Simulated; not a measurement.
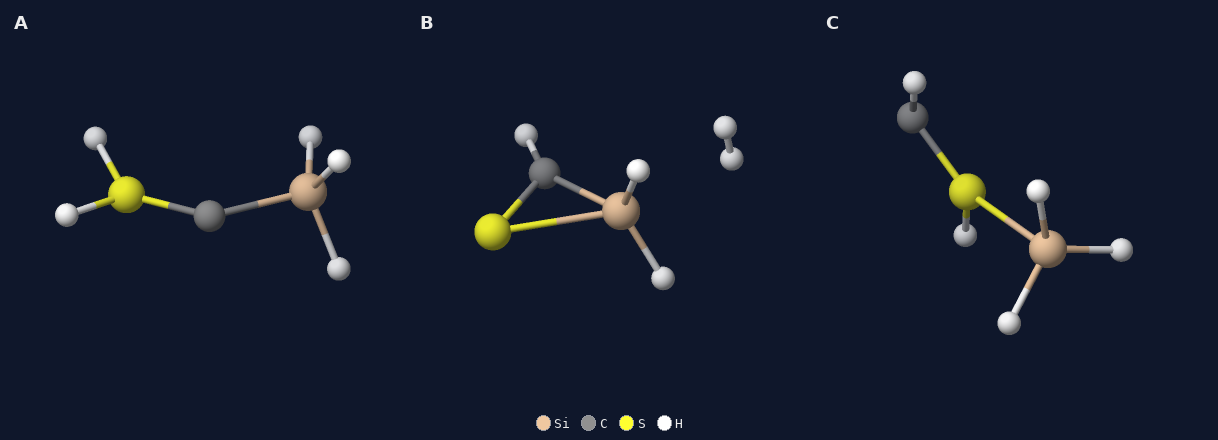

3 stationary structures of one formula. The species has charge +1 and is a spin singlet. Geometries: PBE-D4/def2-SVP. Electronic energies: PBE-D4/def2-SVP, without zero-point energy. No frequency run is at hand to confirm each as a minimum. Each is one conformer, not always the lowest.

**Which is lowest in energy, and by how much?**

B is lowest (Cs); C lies 1.773 eV above it (Cs), A lies 2.398 eV above it.

Time and hardware: 3 timed runs behind this (inputs of 8 atoms) took 9.5 to 30 s of wall time each, on 2 threads of Arm Neoverse V1. The hosts were shared, so the times are rough. The program was a development build.
